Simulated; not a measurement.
# AlPt (Pt on 50 % of the Al sites, one arrangement): core-level shifts, part 2 of 3

Wanted: how composition and neighbours shift and broaden the core lines of AlPt (Pt on 50 % of the Al sites, one arrangement). Spin–orbit coupling is left out of the bands throughout.

DFT, r2SCAN, plane-wave PAW, default files, scalar-relativistic.

So far: The structure; Relaxation.

### 3. Valence states

The base run gives the projected DOS, from which the spectra are built.

The input, input.yaml:

```yaml
crystal:
  lattice:
    - [-4.0053058443, 4.0053058443, 4.0053058443]
    - [4.0053058443, -4.0053058443, 4.0053058443]
    - [4.0053058443, 4.0053058443, -4.0053058443]
  atoms:
    - { symbol: Pt, position: [-0.0086411723, 0.2449848393, 0.8104693403] }
    - { symbol: Pt, position: [0.0026433486, 0.4857194394, 0.4505282685] }
    - { symbol: Al, position: [0.013377295, 0.756414134, 0.2548417019] }
    - { symbol: Pt, position: [0.2129498528, -0.0108835438, 0.7086991355] }
    - { symbol: Al, position: [0.0620722798, 0.0293891051, 0.0261954946] }
    - { symbol: Al, position: [0.2441748986, 0.2655345357, 0.5230242362] }
    - { symbol: Al, position: [0.2633295403, 0.5167739844, 0.243920418] }
    - { symbol: Al, position: [0.4361547438, 0.7563190704, 0.7775153274] }
    - { symbol: Pt, position: [0.20013539, 0.7431218926, 0.0033481518] }
    - { symbol: Pt, position: [0.5061256981, -0.0501534278, 0.5165308848] }
    - { symbol: Pt, position: [0.5070867248, 0.3263891182, 0.3177377558] }
    - { symbol: Al, position: [0.7615740056, 0.4511201877, 0.7295751573] }
    - { symbol: Pt, position: [0.5371361544, 0.4937781555, -0.0367864518] }
    - { symbol: Al, position: [0.7547792471, 0.7698712327, 0.468299054] }
    - { symbol: Pt, position: [0.7935973097, -0.0080110283, 0.2067757044] }
    - { symbol: Al, position: [0.7135046838, 0.229632305, -0.0006741787] }
kpoints:
  mp_grid: { grid: [6, 6, 6] }
scf:
  occupations: { method: fermi_dirac, width: 0.08 }
  n_extra_bands: 16
hamiltonian:
  xc: r2scan
  pseudopotentials: { kind: paw }
output:
  forces: true
  stress: true
  dos:
    projected: true
    de: 0.05
    e_range: [-30, 12]
    method: { smearing: { sigma: 0.1, scheme: gaussian } }
```

On the command line:

```
dft run input.yaml --threads 4 --pin off --max-ram 14336MiB --backend cpu --events-out ev --progress --plain --runs-dir out
```

Numbers of over 12 decimals in the logs are rounded to 6 here.

Output:

```text
[...]
Crystal: 16 atoms, lattice volume = 257.020 Å³
Basis set: ecut = 500 eV, 6531 PW (Γ), exchange–correlation on 216×216×216 points (64 copies of the dense FFT grid, shifted against one another)
Bands: 100, of which v1, the nominal top of the filled ones, is band 84 counted from 1 (83 counted from 0)
Symmetry: 1 space group operations
[...]
k-points: 112 of 216 (time reversal used)
[...]
SCF iter   1: F=—  HF=-104630.837398 eV  |F-HF|=—  |Δ(HF+E_count)|=         —  Δρ=1.40e-2  dr2=7.62e-1  dr2_τ=2.11e-1  ethr=1.77e-3  ⟨swp⟩=6.0  Hψ=43119  notcnv=0  defer=155
[...]
SCF iter  10: F=-104630.882473 eV  HF=-104630.882473 eV  |F-HF|=6.26e-10  |Δ(HF+E_count)|=   1.74e-8  Δρ=1.99e-6  dr2=1.67e-8  dr2_τ=7.32e-10  ethr=5.95e-11  ⟨swp⟩=10.8  Hψ=44689  notcnv=0
SCF 1 converged in 10 iterations: F = -104630.882473 eV  dr2 = 1.67e-8
[...]
SCF converged after 10 iterations
Free energy (F): -104630.882473 eV
[...]
Internal energy: -104630.773210 eV  (E = F + TS)
E sigma→0 (E₀):  -104630.827841 eV
Entropy (-TS):   -0.109263 eV (-6.829 meV/atom)
Fermi energy:    14.904565 eV
[...]
--- Forces (eV/Å), atoms counted from 1 ---
  atom   1  Pt     0.00978917    -0.00651414    -0.01092612
  atom   2  Pt     0.00548934     0.00595942     0.02102854
  atom   3  Al    -0.01029233    -0.01322049    -0.00381914
  atom   4  Pt    -0.01503462     0.01158698    -0.00787002
  atom   5  Al    -0.00226834    -0.00121814    -0.00886074
  atom   6  Al    -0.00528049    -0.00616847     0.01805430
  atom   7  Al    -0.00716155     0.00421212    -0.00795467
  atom   8  Al    -0.01738477    -0.00480170    -0.00139605
  atom   9  Pt     0.00949713    -0.00355226    -0.03005736
  atom  10  Pt     0.01633761     0.00109585     0.00386587
  atom  11  Pt     0.00142976    -0.01042374    -0.00249061
  atom  12  Al     0.00387643     0.00243308     0.01035517
  atom  13  Pt    -0.01119049     0.01224278     0.00265354
  atom  14  Al    -0.00418608    -0.00108215     0.00058027
  atom  15  Pt     0.01900707     0.00324484     0.01088538
  atom  16  Al     0.00737916     0.00621099     0.00595734
  max |Σ_I F_I| component: 6.98e-6 eV/Å
--- Stress (GPa, compression-positive) ---
       -4.041583      -0.958246       1.112683
       -0.958239      -7.136054       0.631035
        1.112678       0.631036      -6.663292
  P = ⅓ Tr σ = -5.9470 GPa (-59.470 kbar)
--- Band table (eV; the first three rows and the last of 112) ---
  k-point 0: bands = [... 80 lower, 13.4319, 13.4466, 13.8075, 13.8825, 14.2413, 14.6641, 14.9540, 15.2505, ... 12 higher]
  k-point 1: bands = [... 80 lower, 13.3712, 13.6850, 13.8570, 14.0759, 14.3786, 14.7590, 15.0525, 15.3061, ... 12 higher]
  k-point 2: bands = [... 80 lower, 13.3458, 13.7922, 14.2464, 14.4245, 14.7720, 15.1372, 15.6929, 15.8490, ... 12 higher]
  k-point 111: bands = [... 80 lower, 12.9656, 13.2084, 15.6422, 15.8350, 16.0719, 16.2167, 16.8264, 17.0026, ... 12 higher]
```

Elapsed: 3.2 min, on 4 threads of Arm Neoverse V2, shared host; peak memory 2.9 GiB; 13 min of CPU time.

This step gave:

| Quantity | Value |
| --- | --- |
| free energy | -104630.8825 eV |
| energy at zero smearing | -104630.8278 eV |
| smearing term TS | 0.1093 eV |
| pressure | -5.947 GPa |
| zero of energy | Fermi level |
| share of occupied states in no projected shell | 0.0114 of the occupied states in the window |
| DOS at the Fermi level | 5.090 states/eV/cell |

The DOS has structure finer than the step of the table below, so its rows give means over 2 eV, whole bins alone (the curve runs from -13.0 to 4.17 eV). Peaks (eV: height): total -3.2: 24.1; Pt 5d -3.2: 21.1; Al 3p -5.5: 2.90, 0.5: 2.65, 3.6: 2.50, 4.0: 2.56; Al 3s -8.0: 1.41, -7.4: 1.77, 3.6: 1.45, 4.0: 1.39; Pt 6s -8.0: 0.973, 3.1: 0.913, 3.6: 1.13, 4.0: 1.19.

* holds the states left over by the projection beside any projected weight of its own. Table of DOS by E, zero at the Fermi level; means over each step; values in states/eV/cell:

```
E (eV)   total   Pt 5d    Al 3p   Al 3s   Pt 6s  Pt 6p*
   -12  0.0801  6.2e-4  0.00568  0.0336  0.0399  4.0e-4
   -10    1.74  0.0663    0.497   0.611   0.552  0.0178
    -8    4.37    1.12     1.36    1.17   0.668  0.0522
    -6    11.3    7.62     2.17   0.753   0.681  0.0903
    -4    21.4    18.3     1.96   0.364   0.532   0.231
    -2    10.6    8.15     1.47   0.403   0.383   0.234
     0    5.13    1.93     2.12   0.438   0.322   0.313
     2    4.98    1.05     1.92   0.908   0.641   0.466
```

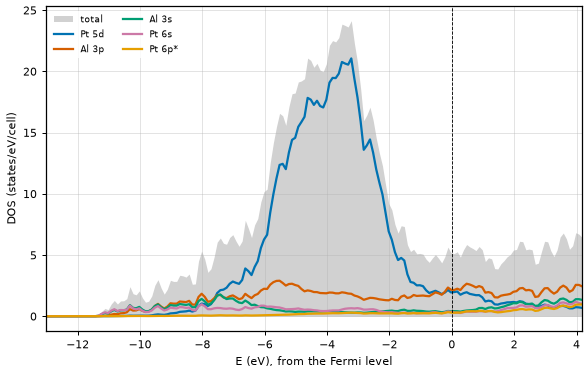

DOS, plotted against E.

This run's widths, added to any smearing of the DOS itself: Gaussian 0.6 eV, Lorentzian 0.2 eV. The intensity by binding energy, zero at the Fermi level; values in % of the maximum within 13 eV:

| binding energy (eV) | 21.2 eV | 100 eV | 150 eV | 1486.7 eV | 5950 eV |
| --- | --- | --- | --- | --- | --- |
| 0 | 6.34 | 7.72 | 10.8 | 6.50 | 6.54 |
| 2 | 40.6 | 41.9 | 44.8 | 40.8 | 40.9 |
| 4 | 94.4 | 94.7 | 95.4 | 94.5 | 94.4 |
| 6 | 37.9 | 40.8 | 47.3 | 38.5 | 38.8 |
| 8 | 6.23 | 9.60 | 17.8 | 7.22 | 7.51 |
| 10 | 0.968 | 2.61 | 6.79 | 1.61 | 1.94 |
| 12 | - | 0.296 | 0.458 | 0.259 | 0.273 |

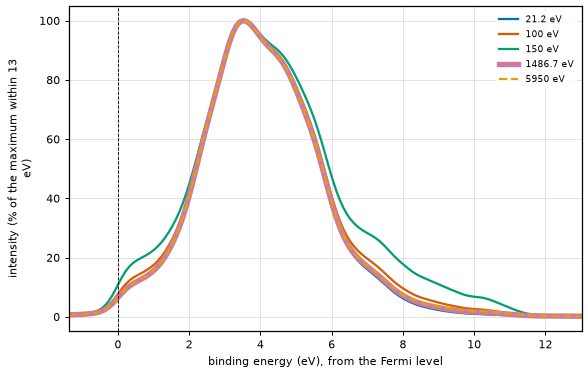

Intensity, plotted against binding energy.

Maxima picked by a test of local sharpness, so broad peaks and shoulders can be missing; peaks within 0.45 eV of a curve's cut are left out. Valence peaks, by row:

| photon energy (eV) | binding energy (eV) | height (% of the maximum within 13 eV) | main shell | its share (%) |
| --- | --- | --- | --- | --- |
| 21.2 | 3.5 | 100 | Pt 5d | 99.61 |
| 100 | 3.55 | 100 | Pt 5d | 96.72 |
| 150 | 3.55 | 100 | Pt 5d | 90.17 |
| 1487 | 3.5 | 100 | Pt 5d | 99.15 |
| 5950 | 3.5 | 100 | Pt 5d | 98.8 |

Shapes are the site's partial DOS without matrix elements, which overweights lines from ligand s bands. Intensity against emission energy less the core level's binding energy, zero at the Fermi level; read off at these points; values in % of the unpolarised maximum:

```
emission energy less the core level's binding energy (eV)  Pt L-beta5  Al K-beta  Al K-beta, E along x  Al K-beta, E along y  Al K-beta, E along z  Al L2,3
                                                    -13.0        10.7       1.12                  1.12                  1.12                  1.13   0.0144
                                                    -12.0        13.5       1.99                  1.98                  1.97                  2.01    0.366
                                                    -11.0        17.5       7.62                  7.58                  7.49                  7.78     21.3
                                                    -10.0        23.2       21.9                  21.9                  21.8                  21.9     44.1
                                                     -9.0        31.7       39.8                  39.9                  38.8                  40.6     58.8
                                                     -8.0        43.6       56.5                  57.2                  52.2                  60.0     80.6
                                                     -7.0        59.3       66.9                  66.9                  63.1                  70.6     93.8
                                                     -6.0        77.3       89.0                  88.4                  92.5                  86.1     51.2
                                                     -5.4        87.4       99.9                  97.9                   107                  94.9     33.1
                                                     -5.3        88.9       99.6                  97.3                   107                  94.6     31.3
                                                     -5.0        93.0       95.9                  92.4                   104                  91.4     28.2
                                                     -4.0        99.9       79.9                  75.4                  87.3                  76.9     27.4
                                                     -3.0        94.7       68.0                  65.9                  74.7                  63.2     22.2
                                                     -2.0        79.4       60.2                  59.8                  63.8                  57.0     30.0
                                                     -1.0        60.9       65.5                  67.3                  66.5                  62.3     30.1
                                                      0.0        44.4       40.4                  40.5                  38.1                  40.1     13.7
                                                      1.0        32.0       5.58                  5.55                  5.41                  5.43   0.0741
```

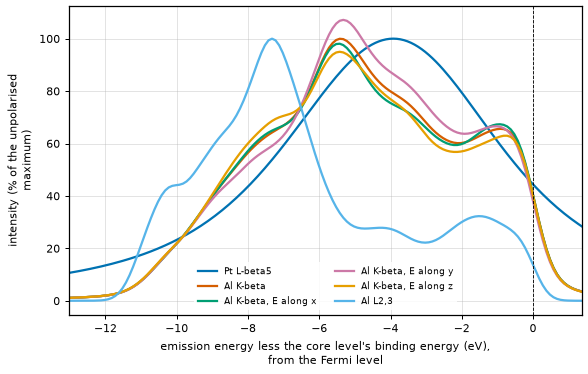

Intensity, plotted against emission energy less the core level's binding energy.

Window up to 4.2 eV. Shell moments, by row:

```csv
element,shell,occupied states an atom,centre of occupied part (eV),rms width of occupied part (eV),centre up to the window's top (eV),rms width up to the window's top (eV)
Pt,6s,0.7511,-6.125,2.922,-3.334,4.766
Pt,6p*,0.1894,-3.366,2.347,0.151,3.374
Pt,5d,9.077,-3.978,1.522,-3.623,2.038
Al,3s,0.8819,-6.429,2.857,-3.267,4.9
Al,3p,2.102,-4.726,2.693,-2.346,3.988
```

Table of broadened DOS, unweighted empty DOS by E, zero at the Fermi level; read off at these points:

```
E (eV)  broadened DOS, unweighted empty DOS (states/eV/cell)
 -0.93                                                8.0e-4
 -0.62                                                0.0380
 -0.42                                                 0.250
 -0.12                                                  1.61
 -0.03                                                  2.39
  0.17                                                  3.96
  0.38                                                  5.00
  0.68                                                  5.42
  0.97                                                  5.09
  1.18                                                  4.72
  1.48                                                  4.45
  1.68                                                  4.66
  1.98                                                  5.26
  2.27                                                  5.51
  2.48                                                  5.35
  2.77                                                  5.21
  3.08                                                  5.48
  3.27                                                  5.69
  3.58                                                  5.99
```

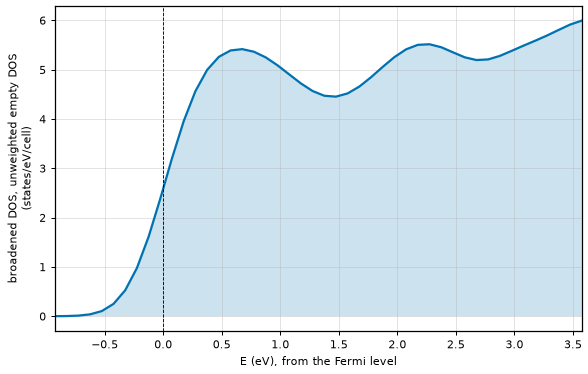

Broadened DOS, unweighted empty DOS, plotted against E.

Recipe: projected DOS times atomic cross section and asymmetry factor (linear light, 54.7° from the polarisation), occupied states only, Fermi edge at 77 K, a Lorentzian width of 0.2 eV growing by 0 eV per eV of binding energy, and a resolution of 0.6 eV. Curves are cut 10 eV under the photon energy, above any shell that the free atom's threshold puts out of reach, or at the lower edge of the window: 11.2 eV at 21.2 eV, 13.1 eV at 100 eV, 13.1 eV at 150 eV, 13.1 eV at 1486.7 eV and 13.1 eV at 5950 eV. A star in tables and legends marks shells that hold the states left over by the projection (1.1 % of the filled ones), a stand-in for orbitals that the files don't project on. Matrix elements of the solid and inelastic losses aren't modelled, nor non-dipole terms, which matter above 3 keV.

How the area divides among the shells (%):

| shell | 21.2 eV | 100 eV | 150 eV | 1486.7 eV | 5950 eV |
| --- | --- | --- | --- | --- | --- |
| Pt 6s | 0.2 | 0.4 | 1.6 | 1.0 | 2.3 |
| Pt 5d | 98.9 | 91.0 | 75.4 | 97.1 | 96.3 |
| Al 3s | 0.4 | 3.1 | 8.9 | 1.5 | 1.1 |
| Al 3p | 0.4 | 5.5 | 13.9 | 0.4 | 0.1 |

Cross sections used, in Mb an electron:

```
shell  21.2 eV  100 eV  150 eV  1486.7 eV  5950 eV
Pt 6s    0.067  0.0087  0.0059     2.6e-4   2.4e-5
Pt 5d      3.6    0.15   0.023     0.0022   8.3e-5
Al 3s     0.15   0.053   0.028     3.5e-4   1.0e-5
Al 3p    0.070   0.040   0.018     4.0e-5   3.1e-7
```

The largest force component on a free atom is 0.030 eV/Å, a little over the usual target of 0.03 eV/Å. At the Fermi level the DOS is 5.09 states/eV a cell, and on the broadened curves Al 3p holds 42 % of the total there.

(Part 2 of 3 ends here.)

[Logs are printed without paths, hosts, clocks, repeated set-up lines and the standing remarks that a program may print on its own settings, such as how far it seeks lower states.]

[Hosts, paths, dates, database ids (printed as entryN), source tags and the programs' standing remarks are cut or masked in the printed files.]

[Maps of the electrostatic potential energy from the program leave out the sawtooth potential of an applied field or a dipole correction, so their vacuum need not be flat; work functions include it.]
